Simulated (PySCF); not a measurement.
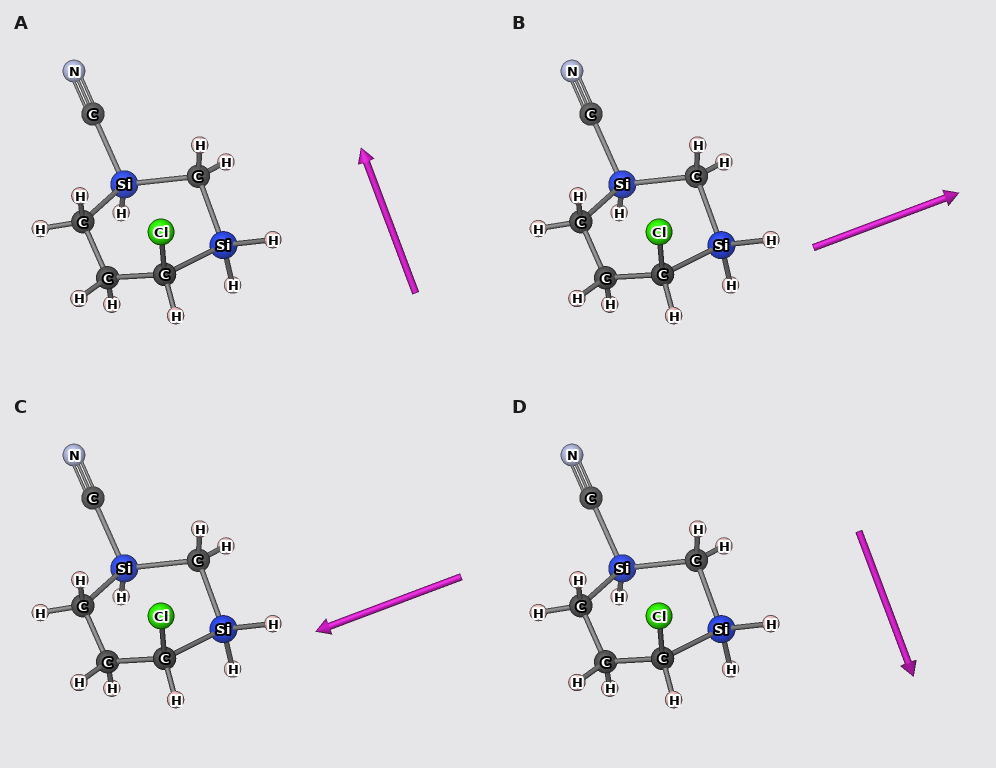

The same molecule four times, each with an arrow. Computed geometry: GFN2-xTB optimisation. No frequency run is at hand to confirm it as a minimum. Level of theory: PBE0/pcSseg-1, gas phase (PySCF 2.14.0).

> Which arrow points along the dipole moment, from the negative to the positive end?

D. The dipole moment is 4.52 D.

The geometry is semi-empirical. Around Si such bond lengths and angles can be off by a tenth of an ångström or more and by several degrees, and values that hang on the shape move with them.

Run time: the PBE0/pcSseg-1 NMR shielding run behind this (19 atoms in its input) needed 92 s of wall time on one thread of Arm Neoverse N1, with a peak memory of 1.1 GiB. The host was shared with other jobs, which can slow a run.
